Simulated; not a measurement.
# VCrB2: a trial structure relaxed, part 2 of 3

Aim: relax a trial structure of VCrB2 and see where it ends.

DFT PBE, scalar-relativistic, plane waves, PAW. Earlier steps stand in the parts before.

**3. A loose first relaxation**

Contents of input.yaml:

```yaml
crystal:
  lattice:
    - [3.18927232, 0.0, 0.0]
    - [-1.59463616, 2.76199085, 0.0]
    - [0.0, 0.0, 4.56090003]
  atoms:
    - { symbol: V, position: [0.0, 0.0, 0.5], spin: -2.0 }
    - { symbol: Cr, position: [0.0, 0.0, 0.0], spin: 3.0 }
    - { symbol: B, position: [0.33333333, 0.66666667, 0.0] }
    - { symbol: B, position: [0.66666667, 0.33333333, 0.0] }
basis:
  ecutwfc: 420
kpoints:
  mp_grid: { grid: [6, 6, 4] }
hamiltonian:
  xc: pbe
scf:
  occupations: { method: gaussian, width: 0.1 }
  lower_state_search: "off"
output:
  forces: true
  stress: true
  eigenvalues: true
  populations: true
magnetization:
  spin_polarized: true
relax:
  adjacent_minimum: "off"
  f_tol: 0.04
  max_steps: 70
  cell: { stress_tol: 0.4 }
```

Started as:

```
> dft run input.yaml --threads 1 --pin off --max-ram 2560MiB --backend cpu --events-out ev --progress --plain --runs-dir out
```

Log:

```text
Warning: RAYON_NUM_THREADS=1 ignored (pool sized by the plan → 1); use --threads N
Engine: dft, x86_64-unknown-linux-gnu
Pseudopotentials: kind: paw
Pseudopotential: V, paw, valence charge 13, recommended cutoff 420 eV (normal), V.paw
Pseudopotential: Cr, paw, valence charge 14, recommended cutoff 420 eV (normal), Cr.paw
Pseudopotential: B, paw, valence charge 3, recommended cutoff 420 eV (normal), B.paw
Functional definition: PBE
  parameter kappa = 0.804
  parameter beta = 0.06672455060314922
  exchange = pbe_x(kappa = kappa, mu = beta*pi^2/3)
  correlation = pbe_c(beta = beta)
Crystal: 4 atoms, lattice volume = 40.176 Å³
Basis set: ecut = 420 eV, 783 PW (Γ), exchange–correlation on 48×48×64 points (8 copies of the dense FFT grid, shifted against one another)
Bands: 23, of which v1, the nominal top of the filled ones, is band 17 counted from 1 (16 counted from 0)
Symmetry: 24 space group operations
Space group: P6/mmm (ITA 191), of the structure as read, at distance tolerance 3.4e-5 Å
Magnetic group: BNS 191.233 (UNI 1463), of the structure as read, at distance tolerance 3.4e-5 Å
k-points: 21 of 144
Non-local potential: V, projectors of the file, l = 0: 3, l = 1: 2, l = 2: 3, l = 3: 1
Non-local potential: Cr, projectors of the file, l = 0: 3, l = 1: 2, l = 2: 3, l = 3: 1
Non-local potential: B, projectors of the file, l = 0: 2, l = 1: 2, l = 2: 1
PAW form: soft (Blöchl's): semilocal exchange-correlation on the pseudo side does not see the compensation charge
PAW one-centre angular grid: V, 590 points (default); XC on 64 Gauss nodes
PAW one-centre angular grid: Cr, 590 points (default); XC on 64 Gauss nodes
PAW one-centre angular grid: B, 110 points (default); XC on 64 Gauss nodes
Initial density: superposition of atomic densities (chi_scale 0.1, normalization cell)
Starting moments: Σ|m| = 5 μB on 2 of 4 sites
Initial wavefunctions: pseudopotential atomic-orbital guess
Functional: x = pbe(κ = 0.804, μ = 0.2195149727645171), c = pbe(β = 0.06672455060314922)
SCF iter   1: F=—  HF=-6598.739089 eV  |F-HF|=—  |Δ(HF+E_count)|=         —  Δρ=1.42e-1 (↑1.29e-1 ↓1.42e-1)  dr2=2.52e1  dr2_m=4.33e0  M=0.069 μB ∫|m|=2.484 μB  β_m=0.30  ethr=3.10e-3  ⟨swp⟩=5.1  Hψ=3738  notcnv=0
preconditioner: auto → none  [metal: Δε(μ)=0.025 eV  Ē_g=7.406 eV  σ=0.100 eV  W_gap=0.14  n_scr=8 (ndim 8)  ℏωp=24.2 eV  f_vac=0.000  D(μ)=3.17/eV (n_scr^D=34)  sad-step TF]
SCF iter   2: F=—  HF=-6596.581158 eV  |F-HF|=—  |Δ(HF+E_count)|=    2.16e0  Δρ=1.08e-1 (↑1.08e-1 ↓5.09e-2)  dr2=4.69e0  dr2_m=1.59e0  M=-0.320 μB ∫|m|=3.274 μB  β_m=0.30  ethr=3.10e-3  ⟨swp⟩=3.2  Hψ=2144  notcnv=0  defer=58
SCF iter   3: F=—  HF=-6596.161064 eV  |F-HF|=—  |Δ(HF+E_count)|=   4.20e-1  Δρ=1.19e-1 (↑2.07e-2 ↓1.19e-1)  dr2=1.11e1  dr2_m=1.27e0  M=-0.114 μB ∫|m|=2.551 μB  β_m=0.30  ethr=3.10e-3  ⟨swp⟩=2.6  Hψ=2217  notcnv=0  defer=54
SCF iter   4: F=—  HF=-6595.805066 eV  |F-HF|=—  |Δ(HF+E_count)|=   3.56e-1  Δρ=6.84e-2 (↑6.84e-2 ↓3.29e-2)  dr2=2.86e0  dr2_m=5.82e-1  M=-0.558 μB ∫|m|=3.005 μB  β_m=0.30  ethr=3.10e-3  ⟨swp⟩=2.4  Hψ=1727  notcnv=0  defer=54
SCF iter   5: F=—  HF=-6595.721696 eV  |F-HF|=—  |Δ(HF+E_count)|=   8.34e-2  Δρ=3.51e-2 (↑2.85e-2 ↓3.51e-2)  dr2=5.47e-2  dr2_m=3.57e-1  M=-0.423 μB ∫|m|=2.742 μB  β_m=0.30  ethr=3.10e-3  ⟨swp⟩=2.0  Hψ=1433  notcnv=0  defer=51
SCF iter   6: F=—  HF=-6595.771957 eV  |F-HF|=—  |Δ(HF+E_count)|=   5.03e-2  Δρ=2.80e-2 (↑2.80e-2 ↓2.30e-2)  dr2=5.35e-2  dr2_m=2.33e-1  M=-0.556 μB ∫|m|=2.720 μB  β_m=0.30  ethr=1.66e-4  ⟨swp⟩=2.0  Hψ=1904  notcnv=0  defer=51
SCF iter   7: F=—  HF=-6595.796919 eV  |F-HF|=—  |Δ(HF+E_count)|=   2.50e-2  Δρ=2.25e-2 (↑2.02e-2 ↓2.25e-2)  dr2=3.74e-3  dr2_m=1.68e-1  M=-0.566 μB ∫|m|=2.607 μB  β_m=0.30  ethr=1.62e-4  ⟨swp⟩=2.0  Hψ=1224  notcnv=0  defer=51
SCF iter   8: F=—  HF=-6595.815746 eV  |F-HF|=—  |Δ(HF+E_count)|=   1.88e-2  Δρ=1.81e-2 (↑1.81e-2 ↓1.73e-2)  dr2=4.62e-4  dr2_m=1.16e-1  M=-0.622 μB ∫|m|=2.557 μB  β_m=0.30  ethr=1.13e-5  ⟨swp⟩=2.0  Hψ=1174  notcnv=0  defer=51
SCF iter   9: F=—  HF=-6595.828937 eV  |F-HF|=—  |Δ(HF+E_count)|=   1.32e-2  Δρ=1.53e-2 (↑1.48e-2 ↓1.53e-2)  dr2=2.66e-4  dr2_m=8.32e-2  M=-0.660 μB ∫|m|=2.497 μB  β_m=0.30  ethr=1.40e-6  ⟨swp⟩=2.0  Hψ=1623  notcnv=0  defer=51
SCF iter  10: F=—  HF=-6595.838783 eV  |F-HF|=—  |Δ(HF+E_count)|=   9.85e-3  Δρ=1.37e-2 (↑1.37e-2 ↓1.17e-2)  dr2=3.63e-3  dr2_m=5.91e-2  M=-0.707 μB ∫|m|=2.460 μB  β_m=0.30  ethr=8.07e-7  ⟨swp⟩=2.1  Hψ=1617  notcnv=0  defer=51
SCF iter  11: F=—  HF=-6595.845666 eV  |F-HF|=—  |Δ(HF+E_count)|=   6.88e-3  Δρ=1.15e-2 (↑1.07e-2 ↓1.15e-2)  dr2=5.82e-4  dr2_m=4.51e-2  M=-0.731 μB ∫|m|=2.402 μB  β_m=0.30  ethr=8.07e-7  ⟨swp⟩=2.0  Hψ=1561  notcnv=0  defer=51
Mixer restart at iter 11: flushing history
spin-set hold released at iteration 11 (site moments contracting): the magnetisation degrees of freedom join the quasi-Newton model from the next iteration; the mixer history was flushed
SCF iter  12: F=—  HF=-6595.851768 eV  |F-HF|=—  |Δ(HF+E_count)|=   6.10e-3  Δρ=1.15e-2 (↑1.15e-2 ↓7.98e-3)  dr2=1.63e-2  dr2_m=3.39e-2  M=-0.793 μB ∫|m|=2.384 μB  β_m=0.65  ethr=8.07e-7  ⟨swp⟩=2.1  Hψ=1419  notcnv=0  defer=51
SCF iter  13: F=—  HF=-6595.944415 eV  |F-HF|=—  |Δ(HF+E_count)|=   9.26e-2  Δρ=4.13e-2 (↑1.39e-2 ↓4.13e-2)  dr2=2.11e0  dr2_m=7.91e-2  M=-0.559 μB ∫|m|=2.055 μB  β_m=0.09  ethr=8.07e-7  ⟨swp⟩=3.7  Hψ=2259  notcnv=0  defer=51  recentre
SCF iter  14: F=—  HF=-6595.857672 eV  |F-HF|=—  |Δ(HF+E_count)|=   8.67e-2  Δρ=7.70e-3 (↑7.70e-3 ↓7.40e-3)  dr2=3.03e-4  dr2_m=2.10e-2  M=-0.810 μB ∫|m|=2.308 μB  β_m=0.16  ethr=8.07e-7  ⟨swp⟩=3.1  Hψ=2367  notcnv=0  defer=48
SCF iter  15: F=—  HF=-6595.866758 eV  |F-HF|=—  |Δ(HF+E_count)|=   9.09e-3  Δρ=3.65e-3 (↑3.65e-3 ↓3.55e-3)  dr2=4.70e-4  dr2_m=4.72e-3  M=-0.894 μB ∫|m|=2.179 μB  β_m=0.31  ethr=8.07e-7  ⟨swp⟩=2.8  Hψ=1840  notcnv=0  defer=48
SCF iter  16: F=—  HF=-6595.869795 eV  |F-HF|=—  |Δ(HF+E_count)|=   3.04e-3  Δρ=1.37e-3 (↑7.78e-4 ↓1.37e-3)  dr2=5.06e-4  dr2_m=3.78e-4  M=-0.959 μB ∫|m|=2.052 μB  β_m=0.50  ethr=8.07e-7  ⟨swp⟩=2.7  Hψ=1682  notcnv=0  defer=48
SCF iter  17: F=—  HF=-6595.870100 eV  |F-HF|=—  |Δ(HF+E_count)|=   3.04e-4  Δρ=1.53e-3 (↑8.31e-4 ↓1.53e-3)  dr2=1.62e-3  dr2_m=3.13e-4  M=-0.958 μB ∫|m|=2.026 μB  β_m=0.71  ethr=8.07e-7  ⟨swp⟩=2.0  Hψ=1214  notcnv=0  defer=48
SCF iter  18: F=—  HF=-6595.870407 eV  |F-HF|=—  |Δ(HF+E_count)|=   3.08e-4  Δρ=1.73e-3 (↑3.23e-4 ↓1.73e-3)  dr2=1.69e-3  dr2_m=3.02e-4  M=-0.951 μB ∫|m|=1.989 μB  β_m=0.62  ethr=8.07e-7  ⟨swp⟩=2.1  Hψ=1534  notcnv=0  defer=48
SCF iter  19: F=—  HF=-6595.870350 eV  |F-HF|=—  |Δ(HF+E_count)|=   5.75e-5  Δρ=7.88e-4 (↑5.08e-4 ↓7.88e-4)  dr2=6.42e-4  dr2_m=7.75e-5  M=-0.951 μB ∫|m|=1.960 μB  β_m=0.81  ethr=8.07e-7  ⟨swp⟩=2.0  Hψ=1510  notcnv=0  defer=48
SCF iter  20: F=—  HF=-6595.870350 eV  |F-HF|=—  |Δ(HF+E_count)|=   5.00e-7  Δρ=2.37e-4 (↑1.61e-4 ↓2.37e-4)  dr2=3.80e-5  dr2_m=8.96e-6  M=-0.944 μB ∫|m|=1.954 μB  β_m=0.82  ethr=8.07e-7  ⟨swp⟩=1.5  Hψ=987  notcnv=0  defer=48
SCF iter  21: F=—  HF=-6595.870394 eV  |F-HF|=—  |Δ(HF+E_count)|=   4.41e-5  Δρ=8.79e-5 (↑4.71e-5 ↓8.79e-5)  dr2=9.47e-6  dr2_m=5.80e-7  M=-0.941 μB ∫|m|=1.960 μB  β_m=0.79  ethr=1.15e-7  ⟨swp⟩=2.1  Hψ=1213  notcnv=0  defer=50
SCF iter  22: F=—  HF=-6595.870394 eV  |F-HF|=—  |Δ(HF+E_count)|=   1.83e-7  Δρ=1.70e-5 (↑1.70e-5 ↓1.42e-5)  dr2=3.77e-7  dr2_m=3.64e-8  M=-0.941 μB ∫|m|=1.960 μB  β_m=0.87  ethr=2.87e-8  ⟨swp⟩=1.1  Hψ=919  notcnv=0  defer=50
SCF iter  23: F=—  HF=-6595.870394 eV  |F-HF|=—  |Δ(HF+E_count)|=   4.12e-8  Δρ=2.06e-5 (↑9.27e-6 ↓2.06e-5)  dr2=5.64e-7  dr2_m=3.04e-8  M=-0.941 μB ∫|m|=1.960 μB  β_m=0.87  ethr=1.14e-9  ⟨swp⟩=1.6  Hψ=1003  notcnv=0  defer=50
SCF iter  24: F=—  HF=-6595.870394 eV  |F-HF|=—  |Δ(HF+E_count)|=   8.25e-9  Δρ=6.90e-6 (↑4.40e-6 ↓6.90e-6)  dr2=1.09e-7  dr2_m=4.28e-9  M=-0.941 μB ∫|m|=1.959 μB  β_m=0.66  ethr=1.14e-9  ⟨swp⟩=1.4  Hψ=958  notcnv=0  defer=50
SCF iter  25: F=-6595.870394 eV  HF=-6595.870394 eV  |F-HF|=4.77e-8  |Δ(HF+E_count)|=   6.41e-9  Δρ=5.87e-6 (↑3.66e-6 ↓5.87e-6)  dr2=5.07e-8  dr2_m=2.28e-9  M=-0.941 μB ∫|m|=1.959 μB  ethr=3.03e-10  ⟨swp⟩=7.6  Hψ=3137  notcnv=0
SCF 1 converged in 25 iterations: F = -6595.870394 eV  dr2 = 5.07e-8
relax step   1: F+E_penalty+E_count = -6595.87039422 eV  Δ(F+E_penalty+E_count) = +0.000e0 eV  max|allowed force component| = 9.252e-17 eV/Å  Δτ_max = 0.0000 Å  P = +48.512 GPa  Ω = 40.176 Å³  (25 SCF iters, dr2 threshold 1.00e-7 eV, accepted)
[... from here on, the SCF cycles and remarks between the steps are left out ...]
relax step   2: F+E_penalty+E_count = -6596.88713342 eV  Δ(F+E_penalty+E_count) = -1.017e0 eV  max|allowed force component| = 4.510e-17 eV/Å  Δτ_max = 0.0000 Å  P = +26.643 GPa  Ω = 43.542 Å³  energy of the carried Pulay correction = -4.030e-3 eV  (17 SCF iters, dr2 threshold 4.00e-7 eV, accepted)
relax step   3: F+E_penalty+E_count = -6597.49676977 eV  Δ(F+E_penalty+E_count) = -6.096e-1 eV  max|allowed force component| = 1.457e-16 eV/Å  Δτ_max = 0.0000 Å  P = +5.443 GPa  Ω = 48.113 Å³  energy of the carried Pulay correction = -9.019e-3 eV  (14 SCF iters, dr2 threshold 4.00e-7 eV, accepted)
relax step   4: F+E_penalty+E_count = -6597.53649537 eV  Δ(F+E_penalty+E_count) = -3.973e-2 eV  max|allowed force component| = 7.286e-17 eV/Å  Δτ_max = 0.0000 Å  P = +0.614 GPa  Ω = 49.375 Å³  energy of the carried Pulay correction = -1.031e-2 eV  (11 SCF iters, dr2 threshold 4.00e-7 eV, accepted)
relax step   5: F+E_penalty+E_count = -6597.53885842 eV  Δ(F+E_penalty+E_count) = -2.363e-3 eV  max|allowed force component| = 1.434e-16 eV/Å  Δτ_max = 0.0000 Å  P = -0.202 GPa  Ω = 49.525 Å³  energy of the carried Pulay correction = -1.047e-2 eV  (8 SCF iters, dr2 threshold 4.00e-7 eV, accepted)
relax step   6: F+E_penalty+E_count = -6597.53957988 eV  Δ(F+E_penalty+E_count) = -7.215e-4 eV  max|allowed force component| = 1.480e-16 eV/Å  Δτ_max = 0.0000 Å  P = +0.070 GPa  Ω = 49.326 Å³  energy of the carried Pulay correction = -1.027e-2 eV  (9 SCF iters, dr2 threshold 4.00e-7 eV, accepted)
relax step   7: F+E_penalty+E_count = -6597.57838605 eV  Δ(F+E_penalty+E_count) = -3.881e-2 eV  max|allowed force component| = 1.527e-16 eV/Å  Δτ_max = 0.0000 Å  P = +1.274 GPa  Ω = 49.326 Å³  stress off target by 1.68e0 GPa  SCF on the basis re-selected at this cell (its energy is not comparable with the rows above)  (11 SCF iters)
relax step   8: F+E_penalty+E_count = -6597.58005672 eV  Δ(F+E_penalty+E_count) = -1.671e-3 eV  max|allowed force component| = 1.110e-16 eV/Å  Δτ_max = 0.0000 Å  P = +0.109 GPa  Ω = 49.731 Å³  energy of the carried Pulay correction = -3.717e-4 eV  (9 SCF iters, dr2 threshold 4.00e-7 eV, accepted)
relax step   9: F+E_penalty+E_count = -6597.58044017 eV  Δ(F+E_penalty+E_count) = -3.834e-4 eV  max|allowed force component| = 1.110e-16 eV/Å  Δτ_max = 0.0000 Å  P = +0.103 GPa  Ω = 49.731 Å³  stress off target by 1.44e-1 GPa  SCF on the basis re-selected at this cell (its energy is not comparable with the rows above)  (6 SCF iters)
basis re-selected at this cell: Δ(F+E_penalty+E_count) = -3.834e-4 eV, ΔP = -0.006 GPa vs the last step (what re-selecting the basis moved, of the pressure what is left beyond the Pulay correction that the steps carried, after the strain that the cell walked since its last selection, with what the two solves' SCF thresholds leave and, on support functions, any second-order correction that the steps lacked; it is no measure of the basis error at this ecutwfc). This SCF's stress stands 1.44e-1 GPa from its target on what of the cell is left free (relax.cell.stress_tol is 4.00e-1 GPa) and its largest allowed force component is 1.11e-16 eV/Å (relax.f_tol is 4.00e-2 eV/Å): within both
SCF converged after 6 iterations
Magnetization: -0.9826 μB (16.0087 up, 16.9913 down)
Absolute magnetization: 3.8143 μB (∫|ρ↑−ρ↓|, with the PAW one-centre terms)
Spin contamination: 1.1826 ħ² per cell (⟨S²⟩ above its minimum at these occupations)
Per-site moments (μB) at R_I (Å): [(-1.8207181957502494, 0.9457947585889303), (1.03477385059672, 0.8427755406179871), (0.037918011329989884, 0.8427755406179871), (0.03791801132998981, 0.8427755406179871)]
Free energy (F): -6597.580440 eV
Harris-Foulkes:  -6597.580440 eV  (|F-HF|=6.93e-9)
Internal energy: -6597.558739 eV  (E = F + TS)
E sigma→0 (E₀):  -6597.569590 eV
Entropy (-TS):   -0.021701 eV (-5.425 meV/atom)
Fermi energy:    11.678545 eV
--- Per-component energies (eV) ---
  E_band       = -426.165983
  E_kinetic    = 773.760621
  E_local      = -3243.666919  (includes V_loc(G=0)·N_el)
  E_nonlocal   = 68.002090
  E_hartree    = 1423.319831
  E_xc         = -330.695264
  E_vxc        = -415.009085  (∫ρ·V_xc dr)
  E_paw        = -2472.986164  (= ΣΔE_a)
  E_vpaw       = -455.892992  (= ΣTr[D̂ρ^β])
  E_aug_tail   = 0.000635  (compensation charges beyond the density's cutoff)
  E_ewald      = -2815.293568
  E_smearing   = -0.021701  (= −TS)
  E_closure    = 0.000000  (closes the sum)
  Σ components = -6597.580440   (vs F -6597.580440, Δ=0.00e0)
--- Forces (eV/Å), atoms counted from 1 ---
  atom   1  V      0.00000000     0.00000000     0.00000000
  atom   2  Cr    -0.00000000     0.00000000     0.00000000
  atom   3  B      0.00000000    -0.00000000     0.00000000
  atom   4  B     -0.00000000     0.00000000    -0.00000000
  max |Σ_I F_I| component: 5.30e-31 eV/Å
--- Stress (GPa, compression-positive) ---
        0.144278      -0.000000       0.000000
        0.000000       0.144278      -0.000000
        0.000000      -0.000000       0.021054
  P = ⅓ Tr σ = 0.1032 GPa (1.032 kbar)
--- Band table (eV; the first three rows and the last of 42) ---
  k-point 0 ↑: bands = ["-59.7352", "-51.2474", "-31.4260", "-31.1318", "-31.1318", "-25.2288", "-25.0544", "-25.0544", "0.0486", "6.4146", "6.4146", "7.8850", "8.6757", "10.3266", "10.3266", "10.8828", "13.2533", "13.2533", "14.0648", "14.6347", "14.6347", "15.3748", "15.3748"]
  k-point 1 ↑: bands = ["-59.7347", "-51.2495", "-31.3914", "-31.1314", "-31.1314", "-25.2832", "-25.0555", "-25.0555", "0.1729", "6.4406", "6.4406", "6.6481", "9.7864", "10.6513", "10.6513", "11.8294", "13.1499", "13.1499", "13.5207", "13.5207", "14.1569", "16.1933", "16.1933"]
  k-point 2 ↑: bands = ["-59.7341", "-51.2516", "-31.3564", "-31.1311", "-31.1311", "-25.3380", "-25.0566", "-25.0566", "0.3079", "5.9568", "6.4670", "6.4670", "10.8154", "11.1818", "11.1818", "12.2179", "12.5979", "12.5979", "13.0476", "13.0476", "14.2618", "16.6180", "16.6180"]
  k-point 20 ↓: bands = ["-58.5082", "-53.2932", "-30.0383", "-30.0138", "-30.0138", "-27.2299", "-27.2299", "-27.1182", "4.0214", "4.0214", "6.3110", "8.3388", "8.3388", "11.1076", "11.1243", "11.1243", "11.6501", "11.6501", "12.2041", "12.2363", "12.2363", "13.6724", "15.0852"]
--- Relaxed structure (7 steps of the walk, 7 accepted, 2 SCFs on fresh bases) ---
  F+E_penalty+E_count = -6597.58044017 eV   max|allowed force component| = 1.110e-16 eV/Å   (the final SCF, on the basis selected at the relaxed cell)
  cell:  # Å, volume = 49.7314 Å³
    - [3.5387395290343804, -8.425246204486271e-33, -6.786960631138788e-18]
    - [-1.7693697645171902, 3.0646383295199535, 3.393480315569394e-18]
    - [-9.705865737712083e-18, 2.5646980483582266e-34, 4.585671556794813]
  atoms:
    - { symbol: V, position: [-7.703719777548943e-34, -6.591642586288304e-35, 0.5] }
    - { symbol: Cr, position: [-8.188331164531279e-36, 1.9793086553868435e-35, 0.0] }
    - { symbol: B, position: [0.3333333333333333, 0.6666666666666666, 3.9294311498421163e-35] }
    - { symbol: B, position: [0.6666666666666667, 0.3333333333333333, 0.0] }
--- Löwdin populations: 4 sites ---
  site symbol       q [e]    m [muB]
     0      V     12.3571    -2.4814
     1     Cr     13.8002     1.3678
     2      B      3.3576     0.0803
     3      B      3.3576     0.0803
  spilling = 0.003865 (of n_electrons = 33.000000)
```

Run time: 44 s. Hardware: 1 thread of Intel Xeon at 2.70GHz, shared host; peak memory 0.39 GiB.

The steps of the relaxation:

| step | energy from step 1 (eV/cell) | largest force component (eV/Å) | pressure (GPa) | volume (Å³) |
| --- | --- | --- | --- | --- |
| 1 | 0.0000 | 0.0000 | 48.51 | 40.18 |
| 2 | -1.0167 | 0.0000 | 26.64 | 43.54 |
| 3 | -1.6264 | 0.0000 | 5.44 | 48.11 |
| 4 | -1.6661 | 0.0000 | 0.61 | 49.38 |
| 5 | -1.6685 | 0.0000 | -0.20 | 49.52 |
| 6 | -1.6692 | 0.0000 | 0.07 | 49.33 |
| 7 | -1.7080 | 0.0000 | 1.27 | 49.33 |
| 8 | -1.7097 | 0.0000 | 0.11 | 49.73 |
| 9 | -1.7100 | 0.0000 | 0.10 | 49.73 |

Step 1 is the start. Steps 7, 9 each repeat the geometry before them on a plane-wave basis chosen anew, so the energy can jump there without any move.

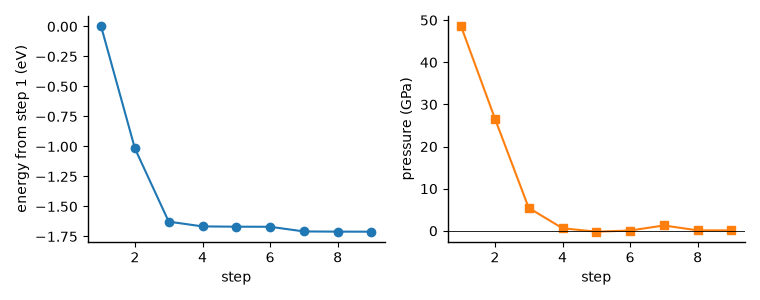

Energy and pressure along the relaxation.

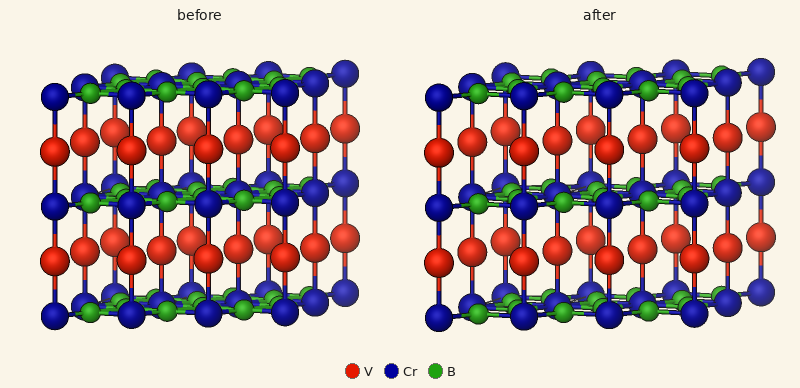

The structure before (left) and after (right) the relaxation, drawn at the same scale.

|  | before | after | change |
| --- | --- | --- | --- |
| a (Å) | 3.189 | 3.539 | +11.0 % |
| b (Å) | 3.189 | 3.539 | +11.0 % |
| c (Å) | 4.561 | 4.586 | +0.5 % |
| volume (Å³/atom) | 10.04 | 12.43 | +23.8 % |
| shortest distance (Å) | 1.841 | 2.043 | +11.0 % |
| space group (0.01 Å) | P6/mmm | P6/mmm | same |

The run keeps the 24 symmetry operations of the start, so it could not have lowered the symmetry.

Site by site:

```csv
atom,moment in the atom's sphere (μB),Löwdin electrons
V1,-1.82,12.36
Cr2,1.03,13.80
B3,0.04,3.36
B4,0.04,3.36
```

(Continued in part 3 of 3.)
